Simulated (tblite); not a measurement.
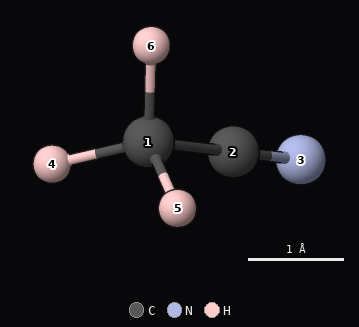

The input geometry (ball-and-stick view, seen at a tilt; atoms are numbered from 1 in the order of the input). Bond lengths as drawn: C–C 1.44 Å, C–H 1.09 Å and C–N 1.14 Å.

Frequency calculation of C₂H₃N

The run: frequency calculation of C₂H₃N, SMILES CC#N. Method and program: GFN2-xTB harmonic vibrations, gas phase (tblite 0.8.0).

### The input
```
{"job": {"kind": "ir", "xc": "GFN2-xTB", "basis": "xTB"}, "charge": 0, "multiplicity": 1}
C     -0.486190     0.005084    -0.015660
C      0.950226    -0.007898     0.009392
N      2.092647    -0.018219     0.029188
H     -0.845112    -0.754812    -0.708748
H     -0.869580    -0.204877     0.982122
H     -0.835746     0.984703    -0.339443
```

The first line tells a small driver script what to run in tblite; the rest is the geometry in Å.

Hardware: 1 CPU thread, shared host.

Command:
```bash
OMP_NUM_THREADS=1 python <driver script> task.json out
```

### Log
```
mode    cm-1     km/mol
  1     387.7      3.72
  2     387.8      3.72
  3     993.6      9.94
  4     998.5     17.84
  5     998.6     17.83
  6    1367.8     23.38
  7    1426.9     10.41
  8    1427.0     10.40
  9    2422.6    197.10
 10    3018.9      6.56
 11    3019.0      6.57
 12    3020.7      3.53
ZPE 116.451  H(298)-E 128.406  G(298)-E 56.157 kJ/mol  S 242.32 J/(mol K)
```

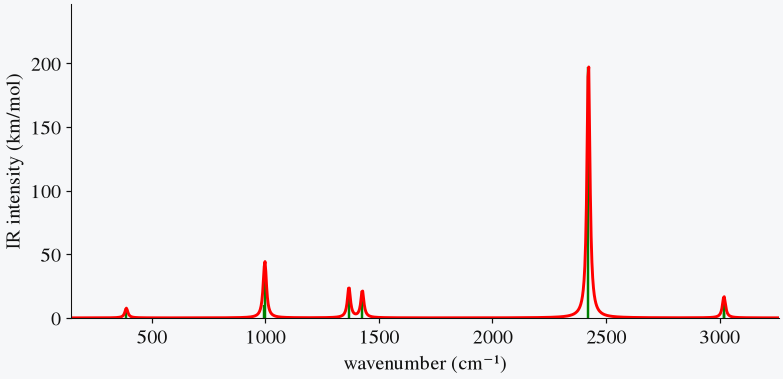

Harmonic infrared spectrum, unscaled: sticks (degenerate modes added up, dark ones marked on the axis) with a Lorentzian envelope of 16 cm⁻¹ full width, scaled to the tallest stick. 12 modes from 388 to 3021 cm⁻¹, none imaginary. The strongest line is at 2423 cm⁻¹ (197 km/mol). All modes, in cm⁻¹ (km/mol): 388 (3.7), 388 (3.7), 994 (9.9), 998 (17.8), 999 (17.8), 1368 (23), 1427 (10.4), 1427 (10.4), 2423 (197), 3019 (6.6), 3019 (6.6), 3021 (3.5).

### Key numbers

| quantity | value |
| --- | --- |
| outcome | converged |
| total energy | −236.4262 eV |
| zero-point energy | 27.8320 kcal/mol |
| peak memory | 0.19 GiB |

Time and hardware: the GFN2-xTB harmonic vibrations run behind this (6 atoms in its input) took 0.09 s of wall time on one thread of Arm Neoverse V1. The machine was shared, so the time is rough.
